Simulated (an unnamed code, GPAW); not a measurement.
## Al2S2 under honeycomb GeS, AB: dipole along the normal against field, fitted and tested on a withheld row

System: Al2S2 under honeycomb GeS, AB, 3 S, 2 Al and 1 Ge in the cell. Cell as run: a = 3.521, b = 3.521, c = 25.207 Å, angles 90.0, 90.0, 120.0°, 6 atoms.

Method: unnamed-code plane waves; layer without images along its normal, relaxation of atoms and in-plane cell, with D3(BJ) dispersion; induced dipole against applied field (GPAW 26.7.0 and the unnamed code). Settings shared by all rows: cutoff 400 eV. The levels nearest the Fermi level on the mesh lie 1.89 eV apart, so the slab is gapped there: the smearing puts the Fermi level inside the gap, and from either face the ionisation energy is the work function plus 0.96 eV. Both are Kohn-Sham levels on the mesh, and semilocal gaps are too small, so the affinity tends to come out too large and the ionisation energy too small. The layer's cell and atoms come from the relaxation; spin-orbit coupling and temperature are left out.

Computed values, one withheld:

```tsv
field (V/Å)	dipole along the normal (e·Å)
-0.2	-0.0789
-0.1	-0.0186
-0.05	0.0115
0	0.0423
0.05	?
0.1	0.1015
0.2	0.1615
0.3	0.2215
```

**Question.** Choose a law, fit it, and give the withheld dipole along the normal (field = 0.05 V/Å).

**Law.** In a weak field the induced dipole is proportional to the field, so the points should lie on a straight line whose intercept is the permanent dipole. In symbols, p = c0 + c1 F, with dipole along the normal in e·Å.

**Fit.** Least squares on 7 rows: the means are 0.0357143 for F and 0.0629714 for the value; the sums about the means are Sxx = 0.183571 and Sxy = 0.110222. So c1 = Sxy/Sxx = 0.600432 and c0 = 0.0629714 − c1 × 0.0357143 = 0.041527.

```tsv
field (V/Å)	computed	fit	computed − fit
-0.2	-0.0789	-0.07856	-0.00034
-0.1	-0.0186	-0.01852	-0.00008
-0.05	0.0115	0.01151	-0.00001
0	0.0423	0.04153	0.00077
0.1	0.1015	0.10157	-0.00007
0.2	0.1615	0.16161	-0.00011
0.3	0.2215	0.22166	-0.00016
```

The slope, 0.6 e Å²/V, is the response of the cell; times 14.40 eV Å it is a polarisability volume α of 8.65 Å³. Over the cell's area of 10.74 Å², 4πα/A = 10.1 Å, which in a slab model is d (1 − 1/ε).

**Prediction.** At field = 0.05 V/Å the law predicts 0.07155 e·Å. The computed value is 0.0715 e·Å, within one unit of its last digit of the prediction. The row lies between fitted rows, so this is an interpolation. The miss is of the size of the rounding of the printed values.

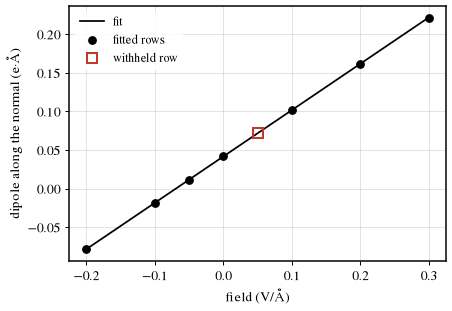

The rows, the fitted law and the withheld row.

Measured cost of this study's runs, whether or not they are used above (GPAW, whole script, PBE, Al2GeS3, 6 atoms, k-mesh 9×9, cutoff 400 eV): 8 runs, 39 to 77 s each, on 1 thread of Intel Xeon 6975P-C (Granite Rapids), shared host.

[Logs are printed without paths, hosts, clocks, repeated set-up lines and the standing remarks that a program may print on its own settings, such as how far it seeks lower states.]

[Hosts, paths, dates, database ids (printed as entryN), source tags and the programs' standing remarks are cut or masked in the printed files.]
